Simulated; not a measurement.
## Ligand exchange: SiH(CH3)3 + GaH2I → SiH(CH3)2I + GaH2(CH3)

Species: SiH(CH3)3 (trimethylsilane), singlet; GaH2I `[GaH2][I]`, singlet; SiH(CH3)2I, singlet; GaH2(CH3), singlet. The partners trade CH3 for I: Si–CH3 and Ga–I bonds give way to Si–I and Ga–CH3.

Shapes, held fixed at every level: PBE0-D4/def2-TZVP. Programs: an electronic-structure code. Electronic energies: no zero-point or thermal term.

```json
{"level": "HF/def2-SVP", "kind": "Hartree–Fock", "ΔE (kJ/mol)": "+72.4", "less CCSD(T)/def2-TZVPP": "+16.3"}
{"level": "B3LYP-D4/def2-TZVPP", "kind": "global hybrid", "ΔE (kJ/mol)": "+58.1", "less CCSD(T)/def2-TZVPP": "+2.0"}
{"level": "PBE0-D4/def2-TZVPP", "kind": "global hybrid", "ΔE (kJ/mol)": "+56.2", "less CCSD(T)/def2-TZVPP": "+0.1"}
{"level": "r2SCAN0-D4/def2-TZVPP", "kind": "global hybrid", "ΔE (kJ/mol)": "+59.1", "less CCSD(T)/def2-TZVPP": "+3.0"}
{"level": "MP2/def2-SVP", "kind": "perturbation theory", "ΔE (kJ/mol)": "+62.6", "less CCSD(T)/def2-TZVPP": "+6.5"}
{"level": "CCSD/def2-TZVPP", "kind": "coupled cluster or CI", "ΔE (kJ/mol)": "+57.5", "less CCSD(T)/def2-TZVPP": "+1.4"}
{"level": "CCSD(T)/def2-TZVPP", "kind": "coupled cluster or CI", "ΔE (kJ/mol)": "+56.1", "less CCSD(T)/def2-TZVPP": "0.0"}
```

The highest level, CCSD(T)/def2-TZVPP, gives ΔE = +56.1 kJ/mol; the levels span +56.1 to +72.4. The column of differences is taken from that level and isn't an error. No measured value is set beside it here. For atoms past krypton def2 sets carry core potentials with scalar relativity. Relativity is left out for Ga. Outer-core shells of Ga, I are correlated, in sets that cover them unevenly.

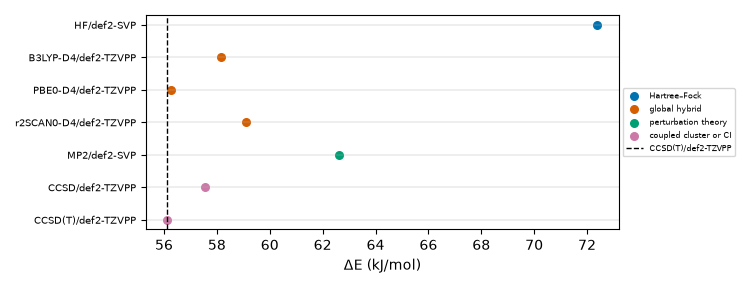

The values of the table, level by level.

Run times: 23 timed runs behind this (inputs of 4 to 14 atoms) took 1.1 s to 4.1 min of wall time each (median 6 s), on 2 to 4 threads of Arm Neoverse V2 (where recorded). For example: PBE0-D4/def2-TZVPP single point (4 runs), 1.1 to 4.7 s each; CCSD(T)/def2-SVP single point (4 runs), 1.4 to 7 s each; r2SCAN0-D4/def2-TZVPP single point (4 runs), 2 to 8 s each; PBE0-D4/def2-TZVP vibrational analysis (3 runs), 29 s to 4.1 min each. This isn't a like-for-like benchmark. Some hosts were shared with other jobs. The program was a development build.
